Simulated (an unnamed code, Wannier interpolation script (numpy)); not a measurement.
## honeycomb GaSb sheet capped with I on both sides: spin Hall conductivity from Wannier functions

Wanted: a Wannier model of honeycomb GaSb sheet capped with I on both sides with spin–orbit coupling and its spin Hall conductivity.

Method: PBE, plane waves, spinors with spin–orbit coupling; Wannier interpolation on the unnamed code's states.

## 1. Starting point

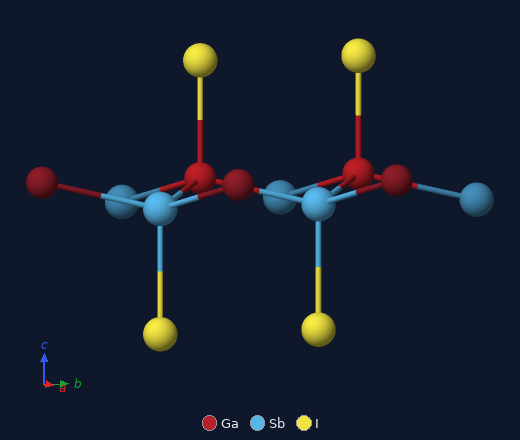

The cell as given, from the side, with the c axis up (gallium red, antimony blue, iodine yellow). 1×2×1 cells are drawn. Some periodic images of atoms are drawn too.

The cell holds 4 atoms: 1 Ga, 1 Sb and 2 I. Cell: a = 4.620 Å, b = 4.620 Å, c = 18.990 Å, α = 90.0°, β = 90.0°, γ = 120.0°. own sheet built from covalent radii, 13 A of vacuum; start for a relaxation. Vacuum lies along c.

 

## 2. Coarse relaxation

The built sheet is only a guess, so atoms and in-plane cell are relaxed first, cheaply: no spin–orbit coupling and a coarse mesh. The height of the cell is held.

Contents of input.yaml:

```yaml
crystal:
  lattice:
    - [4.619559, 0.0, 0.0]
    - [-2.309779, 4.000655, 0.0]
    - [0.0, 0.0, 18.99]
  atoms:
    - { symbol: Ga, position: [0.33333333, 0.66666667, 0.51803581] }
    - { symbol: Sb, position: [0.66666667, 0.33333333, 0.48644023] }
    - { symbol: I, position: [0.33333333, 0.66666667, 0.65547657] }
    - { symbol: I, position: [0.66666667, 0.33333333, 0.34004739] }
kpoints:
  mp_grid: { grid: [4, 4, 1] }
scf:
  occupations: { method: fermi_dirac, width: 0.05 }
  max_iter: 100
hamiltonian:
  xc: pbe
relax:
  adjacent_minimum: "off"
  f_tol: 0.05
  max_steps: 40
  cell: { fix: [c, alpha, beta] }
```

Run with:

```sh
> dft run input.yaml --threads 4 --pin off --max-ram 10240MiB --backend cpu --events-out ev --progress --plain --runs-dir out
```

Numbers of over 12 decimals in the logs are rounded to 6 here.

The program printed:

```text
Engine: dft, aarch64-unknown-linux-gnu
Pseudopotentials: kind: paw
Pseudopotential: Ga, paw, valence charge 13, recommended cutoff 420 eV (normal), Ga.paw
Pseudopotential: Sb, paw, valence charge 15, recommended cutoff 420 eV (normal), Sb.paw
Pseudopotential: I, paw, valence charge 17, recommended cutoff 420 eV (normal), I.paw
Functional definition: PBE
  parameter kappa = 0.804
[...]
cell:  # Å, volume = 350.8760 Å³
    - [4.619011, -2.886409206256301e-7, 0]
    - [-2.309505, 4.000181, 0]
    - [0, 0, 18.99]
  atoms:
    - { symbol: Ga, position: [0.333333, 0.666667, 0.520748] }
    - { symbol: Sb, position: [0.666667, 0.333333, 0.484053] }
    - { symbol: I, position: [0.333333, 0.666667, 0.655596] }
    - { symbol: I, position: [0.666667, 0.333333, 0.339603] }
[key lines of the parts left out:]
SCF converged after 6 iterations
Free energy (F): -25294.247498 eV
Fermi energy:    -0.847046 eV
P = ⅓ Tr σ = -0.0147 GPa (-0.147 kbar)
```

Elapsed: 13 s, on 4 threads of Arm Neoverse N1, shared host; peak memory 0.62 GiB; 39 s of CPU time.

Relaxation path:

```
step  energy less that of the first step (eV)  largest force component (eV/Å)  pressure (GPa)  volume (Å³)
   1                                   0.0000                          0.4819           -0.14       350.96
   2                                  -0.0014                          0.2546           -0.21       349.83
   3                                  -0.0156                          0.3427            0.18       351.33
   4                                  -0.0226                          0.0236           -0.01       350.88
  5*                                  -0.0226                          0.0238           -0.01       350.88
```

Relaxation steps marked * repeat the geometry before them on a plane-wave basis chosen anew for their cell, so energy and pressure can jump there.

Forces are held to the 6 operations that the run works with; a distortion that breaks them can't arise in this run.

```
cell as run  before  after  change
      a (Å)   4.620  4.619  -0.0 %
      b (Å)   4.620  4.619  -0.0 %
```

The atoms that moved most (Å, along periodic axes as changes of fractional coordinates times the final cell, across vacuum about the mean position):

```
atom     dx     dy      dz  length
 Ga1  0.000  0.000   0.052   0.052
 Sb2  0.000  0.000  -0.045   0.045
  I4  0.000  0.000  -0.008   0.008
```

## 3. Relaxation

A finer mesh and a tighter force limit carry the relaxation on; a new start also renews the basis for the changed cell.

Contents of input.yaml:

```yaml
crystal:
  lattice:
    - [4.6190112242, -2.886e-07, 0.0]
    - [-2.3095053621, 4.0001812049, 0.0]
    - [0.0, 0.0, 18.99]
  atoms:
    - { symbol: Ga, position: [0.3333333333, 0.6666666667, 0.5207482534] }
    - { symbol: Sb, position: [0.6666666667, 0.3333333333, 0.4840531977] }
    - { symbol: I, position: [0.3333333333, 0.6666666667, 0.6555959809] }
    - { symbol: I, position: [0.6666666667, 0.3333333333, 0.339602568] }
kpoints:
  mp_grid: { grid: [6, 6, 1] }
scf:
  occupations: { method: fermi_dirac, width: 0.05 }
  max_iter: 100
hamiltonian:
  xc: pbe
relax:
  adjacent_minimum: "off"
  f_tol: 0.01
  max_steps: 60
  cell: { fix: [c, alpha, beta] }
```

The program printed:

```text
[...]
Crystal: 4 atoms, lattice volume = 350.876 Å³
Basis set: ecut = 420 eV, 6945 PW (Γ), exchange–correlation on 64×64×256 points (8 copies of the dense FFT grid, shifted against one another)
Bands: 38, of which v1, the nominal top of the filled ones, is band 31 counted from 1 (30 counted from 0)
Symmetry: 6 space group operations
[...]
k-points: 7 of 36 (time reversal used)
[...]
--- Relaxed structure (6 steps of the walk, 5 accepted, 1 SCFs on fresh bases) ---
[...]
cell:  # Å, volume = 345.0548 Å³
    - [4.580535, -2.862332380730016e-7, 0]
    - [-2.290267, 3.966860, 0]
    - [0, 0, 18.99]
  atoms:
    - { symbol: Ga, position: [0.333333, 0.666667, 0.521995] }
    - { symbol: Sb, position: [0.666667, 0.333333, 0.482983] }
    - { symbol: I, position: [0.333333, 0.666667, 0.656224] }
    - { symbol: I, position: [0.666667, 0.333333, 0.338799] }
[key lines of the parts left out:]
SCF converged after 6 iterations
Free energy (F): -25294.305561 eV
Fermi energy:    -0.713029 eV
P = ⅓ Tr σ = -0.0018 GPa (-0.018 kbar)
```

Elapsed: 25 s, on 4 threads; peak memory 0.69 GiB.

Relaxation path:

```
step  energy less that of the first step (eV)  largest force component (eV/Å)  pressure (GPa)  volume (Å³)
   1                                   0.0000                          0.1332           -0.10       350.88
   2                                   0.0038                          0.1676           -0.17       346.18
   3                                  -0.0022                          0.1864            0.02       347.59
   4                                  -0.0046                          0.0306           -0.03       346.31
   5                                  -0.0048                          0.0358           -0.03       345.40
   6                                  -0.0049                          0.0010            0.00       345.05
  7*                                  -0.0045                          0.0010            0.00       345.05
```

Relaxation steps marked * repeat the geometry before them on a plane-wave basis chosen anew for their cell, so energy and pressure can jump there. Relaxation step 2 was tried and not accepted.

Forces are held to the 6 operations that the run works with; a distortion that breaks them can't arise in this run.

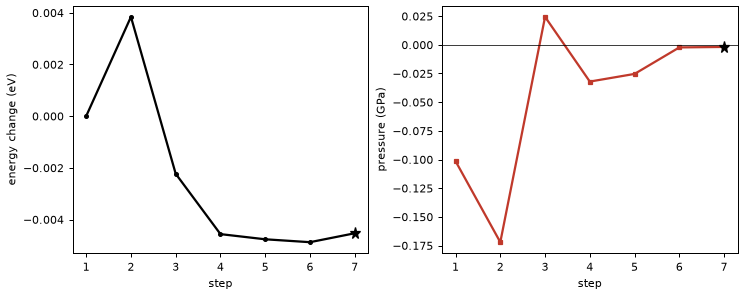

Energy and pressure along the relaxation. Stars mark steps on a basis chosen anew.

```
cell as run  before  after  change
      a (Å)   4.619  4.581  -0.8 %
      b (Å)   4.619  4.581  -0.8 %
```

The atoms that moved most (Å, along periodic axes as changes of fractional coordinates times the final cell, across vacuum about the mean position):

```
atom     dx     dy      dz  length
 Ga1  0.000  0.000   0.024   0.024
 Sb2  0.000  0.000  -0.020   0.020
  I4  0.000  0.000  -0.015   0.015
  I3  0.000  0.000   0.012   0.012
```

The relaxed structure:

```xyz
4
Lattice="4.5805 0.0000 0.0000 -2.2903 3.9669 0.0000 0.0000 0.0000 18.9900" Properties=species:S:1:pos:R:3
Ga    0.0000    2.6446    9.9127
Sb    2.2903    1.3223    9.1718
I     0.0000    2.6446   12.4617
I     2.2903    1.3223    6.4338
```

## 4. SCF on spinors

A spin Hall current needs spin–orbit coupling here, so the states are spinors from the start. The run fixes the density and the energy scale for the windows of the Wannier step. A path through the zone is solved too, as a test for the model.

Contents of input.yaml:

```yaml
crystal:
  lattice:
    - [4.5805352037, -2.862e-07, 0.0]
    - [-2.290267354, 3.9668599924, 0.0]
    - [0.0, 0.0, 18.99]
  atoms:
    - { symbol: Ga, position: [0.3333333333, 0.6666666667, 0.5219950065] }
    - { symbol: Sb, position: [0.6666666667, 0.3333333333, 0.4829827497] }
    - { symbol: I, position: [0.3333333333, 0.6666666667, 0.6562237353] }
    - { symbol: I, position: [0.6666666667, 0.3333333333, 0.3387985084] }
kpoints:
  mp_grid: { grid: [5, 5, 1] }
  band_path:
    path:
      - [0.0, 0.0, 0.0]
      - [0.5, 0.0, 0.0]
      - [0.3333333333, 0.3333333333, 0.0]
      - [0.0, 0.0, 0.0]
    npoints: 15
scf:
  occupations: { method: fermi_dirac, width: 0.05 }
  n_extra_bands: 12
  max_iter: 120
hamiltonian:
  xc: pbe
magnetization:
  noncollinear: true
  spin_orbit: true
output:
  write_bands: true
  eigenvalues: true
checkpoint:
  write: ck
```

The program printed:

```text
[...]
non-collinear run that drives no moment, with spin-orbit: no starting moment large enough to seed its density (crystal.atoms[].spin), no starting occupations that ask for one, no magnetisation constraint and no magnetic field, so the semilocal B_xc is pinned to zero
Crystal: 4 atoms, lattice volume = 345.055 Å³
Basis set: ecut = 420 eV, 6789 PW (Γ)
Bands: 74, of which v1, the nominal top of the filled ones, is band 62 counted from 1 (61 counted from 0)
Symmetry: 6 space group operations + 6 with time reversal
[...]
k-points: 5 of 25 (time reversal used)
Projection manifold: j_resolved (fully-relativistic pseudo-atomic orbitals)
[...]
SCF iter   1: F=—  HF=-25303.104403 eV  |F-HF|=—  |Δ(HF+E_count)|=         —  Δρ=1.33e-2  dr2=9.43e-1  dr2_m=0.00e0 (ungated)  ethr=1.56e-3  |M|=0.00e0 ∫|m|=0.00e0 μB  |m|>n=0.0e0 m-floor=0.0e0 τ_xc=0.0e0  β_m=1.00  ⟨swp⟩=1.8  Hψ=2515  notcnv=0
[...]
spin=Noncollinear: LDOS preconditioning applied to the charge; magnetization (m_x, m_y, m_z) channels mix plain (no charge-response kernel on spin).
SCF iter   2: F=—  HF=-25303.216450 eV  |F-HF|=—  |Δ(HF+E_count)|=   1.12e-1  Δρ=9.06e-3  dr2=1.77e0  dr2_m=0.00e0 (ungated)  ethr=1.52e-3  |M|=0.00e0 ∫|m|=0.00e0 μB  |m|>n=0.0e0 m-floor=0.0e0 τ_xc=0.0e0  β_m=0.79  ⟨swp⟩=4.0  Hψ=1117  notcnv=0  defer=32
[...]
SCF iter   9: F=-25302.907930 eV  HF=-25302.907930 eV  |F-HF|=2.86e-9  |Δ(HF+E_count)|=   1.40e-7  Δρ=1.37e-6  dr2=4.46e-9  dr2_m=0.00e0 (ungated)  ethr=1.28e-10  |M|=0.00e0 ∫|m|=0.00e0 μB  |m|>n=0.0e0 m-floor=0.0e0 τ_xc=0.0e0  ⟨swp⟩=2.6  Hψ=996  notcnv=0
SCF 1 converged in 9 iterations: F = -25302.907930 eV  dr2 = 4.46e-9
[...]
NSCF: frozen V_eff on 46 k-points
SCF converged after 9 iterations
Magnetization: |M| = 0.0000 μB,  M = (+0.0000, +0.0000, +0.0000) μB
Absolute magnetization: 0.0000 μB (∫|m|)
  site 0: m = (+0.0000, +0.0000, +0.0000) μB, |m| = 0.0000 μB  (R = 1.05 Å)
  site 1: m = (+0.0000, +0.0000, +0.0000) μB, |m| = 0.0000 μB  (R = 1.13 Å)
  site 2: m = (+0.0000, +0.0000, +0.0000) μB, |m| = 0.0000 μB  (R = 1.05 Å)
  site 3: m = (+0.0000, +0.0000, +0.0000) μB, |m| = 0.0000 μB  (R = 1.13 Å)
Free energy (F): -25302.907930 eV
[...]
Internal energy: -25302.906478 eV  (E = F + TS)
E sigma→0 (E₀):  -25302.907204 eV
Entropy (-TS):   -0.001452 eV (-0.363 meV/atom)
Fermi energy:    -0.573849 eV
[...]
--- Band table (eV; the first three rows and the last of 5) ---
  k-point 0: bands = [... 58 lower, -0.9750, -0.9750, -0.8190, -0.8190, -0.4062, -0.4062, 0.8608, 0.8608, ... 8 higher]
  k-point 1: bands = [... 58 lower, -1.4633, -1.4610, -0.8530, -0.8394, 0.6276, 0.6346, 1.0674, 1.1144, ... 8 higher]
  k-point 2: bands = [... 58 lower, -1.7535, -1.7514, -1.1089, -1.1048, 0.5433, 0.5517, 1.2925, 1.3044, ... 8 higher]
  k-point 4: bands = [... 58 lower, -2.0137, -1.9553, -1.5891, -1.5514, 1.2173, 1.3181, 1.9286, 2.1373, ... 8 higher]
```

Run time: 2 min. Hardware: 4 threads; peak memory 2.2 GiB.

Reading the cycles: dr2 is the Hartree energy of the density residual (eV), the measure of convergence; HF is the Harris–Foulkes estimate of the energy, which meets the free energy F at convergence.

Numbers from this step:

```
Fermi energy                      : -0.5738 eV
gap, the smaller of mesh and path : 0.265 eV
```

The run, held to time reversal, converged; its Fermi energy lies at -0.57 eV on this program's zero.

## 5. Topological invariants

The run restarts from the converged density, follows the filled states over planes of the zone, and reads parities where the symmetry of the state allows it.

input.yaml, the sections that differ from step 4:

```yaml
kpoints:
  mp_grid: { grid: [5, 5, 1] }
checkpoint:
  read: ck
output:
  topological_invariants: true
# crystal, scf, hamiltonian, magnetization: as in step 4
```

The program printed:

```text
[...]
Crystal: 4 atoms, lattice volume = 345.055 Å³
Basis set: ecut = 420 eV, 6789 PW (Γ)
Bands: 74, of which v1, the nominal top of the filled ones, is band 62 counted from 1 (61 counted from 0)
Symmetry: 6 space group operations + 6 with time reversal
[...]
k-points: 5 of 25 (time reversal used)
[...]
--- Topological invariants of the lowest 62 bands, as many as the electrons (of this functional, at the state reached) ---
  two sampled axes: the sheet's index is ν = 1
  bands 62 and 63 are separated throughout the plane, as estimated from the states at the SCF's k-points
  smallest direct gap kept (no minimum is searched for): 0.3707 eV, known to 1.1e-3 eV, at k = (0.0250, 0.9750, 0.0000) in reciprocal vectors
  plane       ν
  k3 = 0      1
[key lines of the parts left out:]
Converged-ψ floor refinement (derivative, response, wavefunction or occupation consumer): ⟨swp⟩=9.0  Hψ=2810  notcnv=0
SCF converged after 3 iterations
Magnetization: |M| = 0.0000 μB,  M = (+0.0000, +0.0000, +0.0000) μB
Free energy (F): -25302.907930 eV
Fermi energy:    -0.573851 eV
```

It took 100 s on 4 threads; peak memory 2 GiB; 6 min of CPU time.

Planes of the zone:

```
normal   place  result
    b3  centre   ν = 1
```

The Z₂ index is 1: the filled bands are those of a quantum spin Hall system, with protected edge states across the direct gap.

## 6. Wannier functions

Hall sums need up to millions of k-points, far too many to solve directly. Wannier functions carry the Hamiltonian from a coarse mesh to any point. States in the frozen window are kept exactly on the mesh, and the wide outer window gives the s and p orbitals states to project on.

Trial orbitals: Ga 4s, Ga 4p, Sb 5s, Sb 5p, I 5s and I 5p (32 spinor functions). The windows are counted from -0.54 eV, midway between the highest filled and the lowest empty state of the run before: outer to 10.8 eV above it, frozen to 3.1 eV.

Edit input.yaml of step 5 so:

```diff
@@ -24,2 +24,12 @@
 output:
-  topological_invariants: true
+  wannier:
+    kmesh: [4, 4, 1]
+    projections:
+      - { species: Ga, l: s, shell: 4 }
+      - { species: Ga, l: p, shell: 4 }
+      - { species: Sb, l: s, shell: 5 }
+      - { species: Sb, l: p, shell: 5 }
+      - { species: I, l: s, shell: 5 }
+      - { species: I, l: p, shell: 5 }
+    seedname: w
+    disentanglement: { window: [-13.36, 10.3], frozen_window: [-13.36, 2.59] }
```

The program printed:

```text
[...]
Crystal: 4 atoms, lattice volume = 345.055 Å³
Basis set: ecut = 420 eV, 6789 PW (Γ)
Bands: 74, of which v1, the nominal top of the filled ones, is band 62 counted from 1 (61 counted from 0)
Symmetry: 6 space group operations + 6 with time reversal
[...]
k-points: 5 of 25 (time reversal used)
Projection manifold: j_resolved (fully-relativistic pseudo-atomic orbitals)
[...]
SCF iter   3: F=-25302.907930 eV  HF=-25302.907930 eV  |F-HF|=6.69e-9  |Δ(HF+E_count)|=   5.66e-9  Δρ=1.29e-6  dr2=1.23e-8  dr2_m=0.00e0 (ungated)  ethr=6.64e-11  |M|=0.00e0 ∫|m|=0.00e0 μB  |m|>n=0.0e0 m-floor=0.0e0 τ_xc=0.0e0  ⟨swp⟩=1.0  Hψ=763  notcnv=0
SCF 1 converged in 3 iterations: F = -25302.907930 eV  dr2 = 1.23e-8
[...]
WARN: eigensolver did not converge (k=0): 4 band(s) unlocked after 20 sweeps at ethr=1.69e-12 eV (storage-precision floor; scheduled 1.00e-12 eV) (lowest unlocked band 70, counted from 0; max residual 5.84e-4 eV among the unlocked bands, 5.84e-4 eV over every band; other slots of this pass that fall short are told together in one closing line; warning suppressed until the next SCF loop or pass starts)
WARN: eigensolver did not converge in 6 slots of this pass, the one above among them; of largest residual over every band (k=2): 6 band(s) unlocked (lowest unlocked band 68, counted from 0; max residual 6.58e-2 eV among the unlocked bands, 6.58e-2 eV over every band); of lowest unlocked band (k=1): band 68
the Wannier pass solved 6 of the 16 points of its mesh, and has the states at the others by symmetry: states obtained by the crystal's operations at points that were solved too leave a residual of 3.08e-13 eV (read by the count's bands and the next), within 6.67e-6 eV
[...]
SCF converged after 3 iterations
Magnetization: |M| = 0.0000 μB,  M = (+0.0000, +0.0000, +0.0000) μB
Absolute magnetization: 0.0000 μB (∫|m|)
  site 0: m = (+0.0000, +0.0000, +0.0000) μB, |m| = 0.0000 μB  (R = 1.05 Å)
  site 1: m = (+0.0000, +0.0000, +0.0000) μB, |m| = 0.0000 μB  (R = 1.13 Å)
  site 2: m = (+0.0000, +0.0000, +0.0000) μB, |m| = 0.0000 μB  (R = 1.05 Å)
  site 3: m = (+0.0000, +0.0000, +0.0000) μB, |m| = 0.0000 μB  (R = 1.13 Å)
Free energy (F): -25302.907930 eV
[...]
Internal energy: -25302.906478 eV  (E = F + TS)
E sigma→0 (E₀):  -25302.907204 eV
Entropy (-TS):   -0.001452 eV (-0.363 meV/atom)
Fermi energy:    -0.573851 eV
[...]
--- Band table (eV; the first three rows and the last of 5) ---
  k-point 0: bands = [... 58 lower, -0.9750, -0.9750, -0.8190, -0.8190, -0.4062, -0.4062, 0.8608, 0.8608, ... 8 higher]
  k-point 1: bands = [... 58 lower, -1.4633, -1.4610, -0.8530, -0.8394, 0.6275, 0.6346, 1.0674, 1.1144, ... 8 higher]
  k-point 2: bands = [... 58 lower, -1.7535, -1.7514, -1.1089, -1.1048, 0.5433, 0.5517, 1.2925, 1.3044, ... 8 higher]
  k-point 4: bands = [... 58 lower, -2.0137, -1.9553, -1.5891, -1.5514, 1.2173, 1.3181, 1.9286, 2.1373, ... 8 higher]
```

Run time: 2.6 min. Hardware: 4 threads; peak memory 2.3 GiB; 10 min of CPU time.

The run warns that some states missed the solver's threshold; the test on the path below shows whether that reached the model.

The run wrote the overlaps, projections and energies for the next step.

(Continued in part 2 of 2.)

[Logs and program files are shortened in this print: banners, set-up blocks, solver, clock and traceback lines can be left out without a mark of their own.]

[Logs are printed without paths, hosts, clocks, repeated set-up lines and the standing remarks that a program may print on its own settings, such as how far it seeks lower states.]

[Hosts, paths, dates, database ids (printed as entryN), source tags and the programs' standing remarks are cut or masked in the printed files.]

[Where a cell is said to come from a database of computed structures, the database is the Materials Project.]

[Lattice constants of own cells that a recipe calls measured were typed without a cited source.]
